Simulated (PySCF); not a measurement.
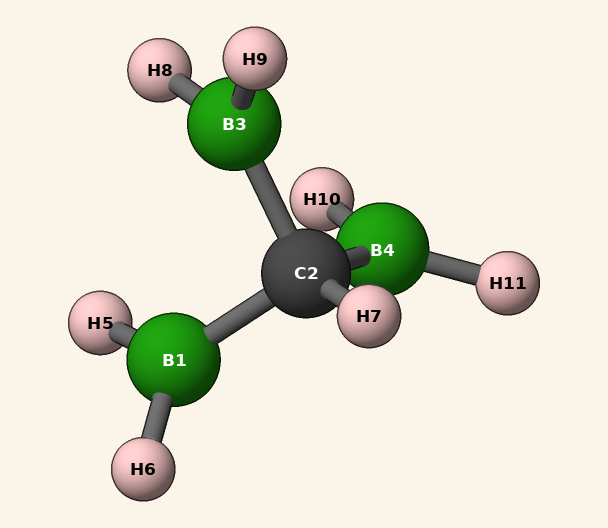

The questions are on isotropic NMR shieldings of the H atoms. Computed geometry: PBE0-D3(BJ)/def2-SVP optimisation. No frequency run is at hand to confirm it as a minimum. Properties computed with GIAO PBE0/pcSseg-1 NMR shielding, non-relativistic, gas phase (PySCF 2.14.0).

Give the isotropic NMR shieldings of the H atoms atom by atom.

| atom | σ (ppm) |
| --- | --- |
| H5 | 23.68 |
| H6 | 25.03 |
| H7 | 22.59 |
| H8 | 23.67 |
| H9 | 25.03 |
| H10 | 23.69 |
| H11 | 25.03 |

Run time: the PBE0/pcSseg-1 NMR shielding run behind this (11 atoms in its input) took 5.5 s (wall time) on one thread of Arm Neoverse V2, with a peak memory of 0.51 GiB. The host was shared with other jobs.
